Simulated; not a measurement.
# YbAg (CsCl type): the equilibrium volume

At what volume is YbAg (CsCl type) free of pressure?

Program: an electronic-structure code. Level of theory: DFT PBEsol, scalar-relativistic, plane waves, PAW. These are calculated values, not measurements.

## (1) Starting point

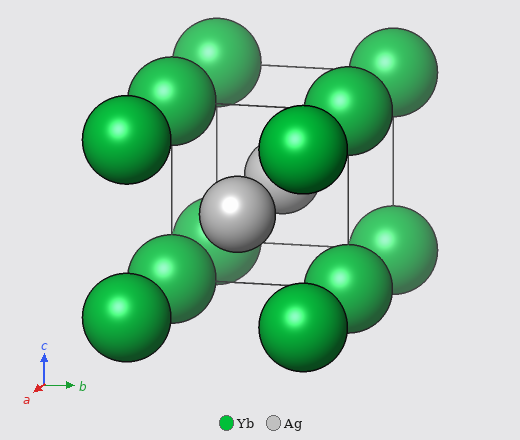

The starting structure, seen slightly off an axis (ytterbium green, silver light grey). 2×1×1 cells are drawn. Atoms on the faces are drawn again on the opposite ones.

As a file:

```xyz
2
Lattice="3.6909 0.0000 0.0000 0.0000 3.6909 0.0000 0.0000 0.0000 3.6909" Properties=species:S:1:pos:R:3 pbc="T T T"
Yb    0.0000    0.0000    0.0000
Ag    1.8455    1.8455    1.8455
```

## (2) The first run

Input file input.yaml:

```yaml
crystal:
  lattice:
    - [3.6909208122, 0.0, 0.0]
    - [0.0, 3.6909208122, 0.0]
    - [0.0, 0.0, 3.6909208122]
  atoms:
    - { symbol: Yb, position: [0.0, 0.0, 0.0] }
    - { symbol: Ag, position: [0.5, 0.5, 0.5] }
basis:
  ecutwfc: 420
  ecutrho_ratio: 4
kpoints:
  mp_grid: { grid: [10, 10, 10] }
hamiltonian:
  xc: pbesol
scf:
  occupations: { method: gaussian, width: 0.05 }
output:
  forces: true
  stress: true
  eigenvalues: true
```

Run with:

```sh
dft run input.yaml --threads 8 --pin off --max-ram 15360MiB --backend cpu --events-out ev --progress --plain --runs-dir out
```

Output, cut to the lines that bear on the results:

```text
Warning: RAYON_NUM_THREADS=8 ignored (pool sized by the plan → 8); use --threads N
[...]
Pseudopotentials: kind: paw
Pseudopotential: Yb, paw, valence charge 24, recommended cutoff 420 eV (normal), Yb.paw
Pseudopotential: Ag, paw, valence charge 19, recommended cutoff 420 eV (normal), Ag.paw
Functional definition: PBEsol
[...]
Crystal: 2 atoms, lattice volume = 50.281 Å³
Basis set: ecut = 420 eV, 1021 PW (Γ), exchange–correlation on 50×50×50 points (8 copies of the dense FFT grid, shifted against one another)
Bands: 26, of which v1, the nominal top of the filled ones, is band 22 counted from 1 (21 counted from 0)
Symmetry: 48 space group operations
Space group: Pm-3m (ITA 221), of the structure as read, at distance tolerance 3.7e-5 Å
k-points: 56 of 1000
[...]
SCF iter   1: F=—  HF=-21199.344095 eV  |F-HF|=—  |Δ(HF+E_count)|=         —  Δρ=1.23e-2  dr2=8.07e-2  ethr=1.77e-3  ⟨swp⟩=5.2  Hψ=6673  notcnv=0
[...]
SCF iter   8: F=-21199.331295 eV  HF=-21199.331295 eV  |F-HF|=5.54e-8  |Δ(HF+E_count)|=   8.80e-8  Δρ=6.43e-6  dr2=3.20e-8  ethr=2.33e-10  ⟨swp⟩=7.4  Hψ=7372  notcnv=0
[...]
SCF converged after 8 iterations
Free energy (F): -21199.331295 eV
[...]
E sigma→0 (E₀):  -21199.329592 eV
Entropy (-TS):   -0.003406 eV (-1.703 meV/atom)
Fermi energy:    13.374867 eV
[...]
--- Forces (eV/Å), atoms counted from 1 ---
  atom   1  Yb    -0.00000000     0.00000000     0.00000000
  atom   2  Ag     0.00000000    -0.00000000    -0.00000000
[...]
--- Stress (GPa, compression-positive) ---
       -4.316771      -0.000000       0.000000
        0.000000      -4.316771       0.000000
        0.000000       0.000000      -4.316771
  P = ⅓ Tr σ = -4.3168 GPa (-43.168 kbar)
--- Band table (eV; the first three rows and the last of 56) ---
  k-point 0: bands = ["-78.8451", "-42.3265", "-42.3265", "-42.3265", "-38.0951", "-10.3682", "-10.3682", "-10.3682", "7.1095", "8.2386", "8.2386", "8.8949", "8.8949", "8.8949", "13.0585", "13.0585", "13.0585", "13.0654", "13.0654", "13.0654", "13.1023", "15.1513", "15.1513", "19.2104", [...]
[...]
```

Wall time 0.84 s (8 threads of Arm Neoverse V2, shared host); peak memory 0.42 GiB.

Result: volume 25.141 Å³/atom, pressure -4.32 GPa, a metal on this mesh.

## (3) Volume 24.417 Å³/atom

Changes to input.yaml since step 2:

```diff
@@ -2,5 +2,5 @@
   lattice:
-    - [3.6909208122, 0.0, 0.0]
-    - [0.0, 3.6909208122, 0.0]
-    - [0.0, 0.0, 3.6909208122]
+    - [3.6551692752, 0.0, 0.0]
+    - [0.0, 3.6551692752, 0.0]
+    - [0.0, 0.0, 3.6551692752]
   atoms:
```

Run with:

```sh
dft run input.yaml --threads 8 --pin off --max-ram 15360MiB --backend cpu --events-out ev --progress --plain --runs-dir out
```

Output, cut to the lines that bear on the results:

```text
Warning: RAYON_NUM_THREADS=8 ignored (pool sized by the plan → 8); use --threads N
[...]
[... 4 set-up lines as earlier in the session ...]
[...]
Crystal: 2 atoms, lattice volume = 48.834 Å³
Basis set: ecut = 420 eV, 949 PW (Γ), exchange–correlation on 50×50×50 points (8 copies of the dense FFT grid, shifted against one another)
Bands: 26, of which v1, the nominal top of the filled ones, is band 22 counted from 1 (21 counted from 0)
[... 2 set-up lines as earlier in the session ...]
k-points: 56 of 1000
[...]
SCF iter   1: F=—  HF=-21199.378057 eV  |F-HF|=—  |Δ(HF+E_count)|=         —  Δρ=1.23e-2  dr2=7.86e-2  ethr=1.77e-3  ⟨swp⟩=5.3  Hψ=6721  notcnv=0
[...]
SCF iter   8: F=-21199.365610 eV  HF=-21199.365610 eV  |F-HF|=7.13e-10  |Δ(HF+E_count)|=   3.42e-8  Δρ=4.46e-6  dr2=9.21e-9  ethr=2.33e-10  ⟨swp⟩=7.9  Hψ=7388  notcnv=0
[...]
SCF converged after 8 iterations
Free energy (F): -21199.365610 eV
[...]
E sigma→0 (E₀):  -21199.364221 eV
Entropy (-TS):   -0.002778 eV (-1.389 meV/atom)
Fermi energy:    13.862983 eV
[...]
--- Forces (eV/Å), atoms counted from 1 ---
  atom   1  Yb    -0.00000000     0.00000000     0.00000000
  atom   2  Ag     0.00000000     0.00000000    -0.00000000
[...]
--- Stress (GPa, compression-positive) ---
       -3.241950      -0.000000       0.000000
       -0.000000      -3.241950       0.000000
        0.000000       0.000000      -3.241950
  P = ⅓ Tr σ = -3.2420 GPa (-32.420 kbar)
--- Band table (eV; the first three rows and the last of 56) ---
  k-point 0: bands = ["-78.4277", "-41.9081", "-41.9081", "-41.9081", "-37.5925", "-9.8577", "-9.8577", "-9.8577", "7.4723", "8.6163", "8.6163", "9.3161", "9.3161", "9.3161", "13.5341", "13.5341", "13.5341", "13.5421", "13.5421", "13.5421", "13.5805", "15.6353", "15.6353", "19.8326", [...]
[...]
```

Wall time 0.82 s (8 threads of Arm Neoverse V2, shared host); peak memory 0.42 GiB.

In short: volume 24.417 Å³/atom, pressure -3.24 GPa, a metal on this mesh.

## (4) Next volume: 22.762 Å³/atom

Changes to input.yaml since step 3:

```diff
@@ -2,5 +2,5 @@
   lattice:
-    - [3.6551692752, 0.0, 0.0]
-    - [0.0, 3.6551692752, 0.0]
-    - [0.0, 0.0, 3.6551692752]
+    - [3.5706470996, 0.0, 0.0]
+    - [0.0, 3.5706470996, 0.0]
+    - [0.0, 0.0, 3.5706470996]
   atoms:
```

Run with:

```sh
dft run input.yaml --threads 8 --pin off --max-ram 15360MiB --backend cpu --events-out ev --progress --plain --runs-dir out
```

Output, cut to the lines that bear on the results:

```text
Warning: RAYON_NUM_THREADS=8 ignored (pool sized by the plan → 8); use --threads N
[...]
[... 4 set-up lines as earlier in the session ...]
[...]
Crystal: 2 atoms, lattice volume = 45.524 Å³
Basis set: ecut = 420 eV, 895 PW (Γ), exchange–correlation on 48×48×48 points (8 copies of the dense FFT grid, shifted against one another)
Bands: 26, of which v1, the nominal top of the filled ones, is band 22 counted from 1 (21 counted from 0)
[... 1 set-up line as earlier in the session ...]
Space group: Pm-3m (ITA 221), of the structure as read, at distance tolerance 3.6e-5 Å
k-points: 56 of 1000
[...]
SCF iter   1: F=—  HF=-21199.411273 eV  |F-HF|=—  |Δ(HF+E_count)|=         —  Δρ=1.22e-2  dr2=7.23e-2  ethr=1.77e-3  ⟨swp⟩=5.4  Hψ=6786  notcnv=0
[...]
SCF iter   8: F=-21199.399468 eV  HF=-21199.399468 eV  |F-HF|=5.65e-9  |Δ(HF+E_count)|=   2.33e-8  Δρ=5.01e-6  dr2=1.23e-8  ethr=2.33e-10  ⟨swp⟩=8.3  Hψ=7719  notcnv=0
[...]
SCF converged after 8 iterations
Free energy (F): -21199.399468 eV
[...]
E sigma→0 (E₀):  -21199.398317 eV
Entropy (-TS):   -0.002301 eV (-1.151 meV/atom)
Fermi energy:    15.101590 eV
[...]
--- Forces (eV/Å), atoms counted from 1 ---
  atom   1  Yb    -0.00000000     0.00000000     0.00000000
  atom   2  Ag     0.00000000    -0.00000000    -0.00000000
[...]
--- Stress (GPa, compression-positive) ---
        0.208508       0.000000       0.000000
        0.000000       0.208508       0.000000
        0.000000       0.000000       0.208508
  P = ⅓ Tr σ = 0.2085 GPa (2.085 kbar)
--- Band table (eV; the first three rows and the last of 56) ---
  k-point 0: bands = ["-77.3713", "-40.8497", "-40.8497", "-40.8497", "-36.3289", "-8.5747", "-8.5747", "-8.5747", "8.3982", "9.5642", "9.5642", "10.3793", "10.3793", "10.3793", "14.7343", "14.7343", "14.7343", "14.7455", "14.7455", "14.7455", "14.7878", "16.8563", "16.8563", "21.4081", [...]
[...]
```

Run time: 0.71 s. Hardware: 8 threads of Arm Neoverse V2, shared host; peak memory 0.41 GiB.

Result: volume 22.762 Å³/atom, pressure 0.21 GPa, a metal on this mesh.

## (5) Volume 22.846 Å³/atom

Changes to input.yaml since step 4:

```diff
@@ -2,5 +2,5 @@
   lattice:
-    - [3.5706470996, 0.0, 0.0]
-    - [0.0, 3.5706470996, 0.0]
-    - [0.0, 0.0, 3.5706470996]
+    - [3.5750141681, 0.0, 0.0]
+    - [0.0, 3.5750141681, 0.0]
+    - [0.0, 0.0, 3.5750141681]
   atoms:
```

Run with:

```sh
dft run input.yaml --threads 8 --pin off --max-ram 15360MiB --backend cpu --events-out ev --progress --plain --runs-dir out
```

Output, cut to the lines that bear on the results:

```text
Warning: RAYON_NUM_THREADS=8 ignored (pool sized by the plan → 8); use --threads N
[...]
[... 4 set-up lines as earlier in the session ...]
[...]
Crystal: 2 atoms, lattice volume = 45.691 Å³
Basis set: ecut = 420 eV, 895 PW (Γ), exchange–correlation on 48×48×48 points (8 copies of the dense FFT grid, shifted against one another)
Bands: 26, of which v1, the nominal top of the filled ones, is band 22 counted from 1 (21 counted from 0)
[... 2 set-up lines as earlier in the session ...]
k-points: 56 of 1000
[...]
SCF iter   1: F=—  HF=-21199.411150 eV  |F-HF|=—  |Δ(HF+E_count)|=         —  Δρ=1.22e-2  dr2=7.28e-2  ethr=1.77e-3  ⟨swp⟩=5.5  Hψ=6810  notcnv=0
[...]
SCF iter   8: F=-21199.399580 eV  HF=-21199.399580 eV  |F-HF|=5.53e-9  |Δ(HF+E_count)|=   2.47e-8  Δρ=5.23e-6  dr2=1.29e-8  ethr=2.33e-10  ⟨swp⟩=8.5  Hψ=7787  notcnv=0
[...]
SCF converged after 8 iterations
Free energy (F): -21199.399580 eV
[...]
E sigma→0 (E₀):  -21199.398438 eV
Entropy (-TS):   -0.002284 eV (-1.142 meV/atom)
Fermi energy:    15.034981 eV
[...]
--- Forces (eV/Å), atoms counted from 1 ---
  atom   1  Yb    -0.00000000    -0.00000000     0.00000000
  atom   2  Ag     0.00000000    -0.00000000    -0.00000000
[...]
--- Stress (GPa, compression-positive) ---
       -0.002626      -0.000000       0.000000
       -0.000000      -0.002626       0.000000
        0.000000       0.000000      -0.002626
  P = ⅓ Tr σ = -0.0026 GPa (-0.026 kbar)
--- Band table (eV; the first three rows and the last of 56) ---
  k-point 0: bands = ["-77.4284", "-40.9069", "-40.9069", "-40.9069", "-36.3968", "-8.6437", "-8.6437", "-8.6437", "8.3479", "9.5132", "9.5132", "10.3219", "10.3219", "10.3219", "14.6697", "14.6697", "14.6697", "14.6807", "14.6807", "14.6807", "14.7228", "16.7905", "16.7905", "21.3229", [...]
[...]
```

Wall time 0.73 s (8 threads of Arm Neoverse V2, shared host); peak memory 0.41 GiB.

In short: volume 22.846 Å³/atom, pressure 0.00 GPa, a metal on this mesh.

## (6) The way to zero pressure

| step | level | mesh | relaxed | volume (Å³/atom) | pressure (GPa) |
| --- | --- | --- | --- | --- | --- |
| 2 | PBEsol | 10×10×10 | nothing | 25.141 | -4.32 |
| 3 | PBEsol | 10×10×10 | nothing | 24.417 | -3.24 |
| 4 | PBEsol | 10×10×10 | nothing | 22.762 | 0.21 |
| 5 | PBEsol | 10×10×10 | nothing | 22.846 | 0.00 |

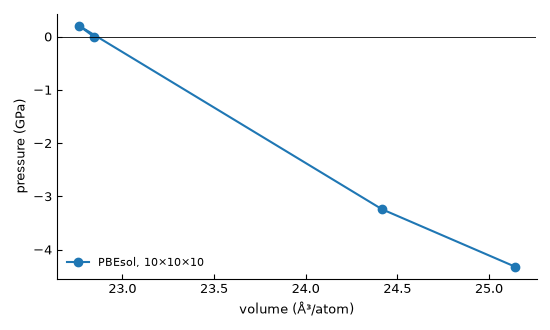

Pressure against volume, run by run.

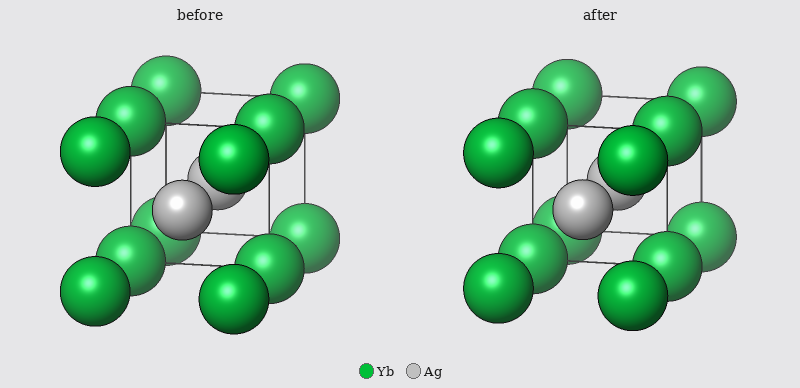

The structure before (left) and after (right), at one scale.

The cell before and after:

| cell as typed | before | after | change |
| --- | --- | --- | --- |
| a (Å) | 3.691 | 3.575 | -3.1 % |
| b (Å) | 3.691 | 3.575 | -3.1 % |
| c (Å) | 3.691 | 3.575 | -3.1 % |
| volume (Å³/atom) | 25.141 | 22.846 | -9.1 % |
| shortest distance (Å) | 3.196 | 3.096 | -3.1 % |
| space group | Pm-3m | Pm-3m | same |

## (7) Summary of results

| quantity | value |
| --- | --- |
| volume | 22.846 Å³/atom |
| pressure | 0.00 GPa |
| conventional cell | a = 3.575 Å, b = 3.575 Å, c = 3.575 Å, α = 90.00°, β = 90.00°, γ = 90.00° |
| gap on the mesh | none (metal) |

In words: Over the 4 runs shown the cell moved from 25.14 to 22.85 Å³/atom, a change of -9.1 %, where the pressure is zero within 0.01 GPa. Spin polarisation wasn't allowed in this run. No U acts on the 4f shell, so its levels can lie too near the Fermi level. Spin–orbit coupling is left out, though the cell holds Yb; it splits the 4f levels.
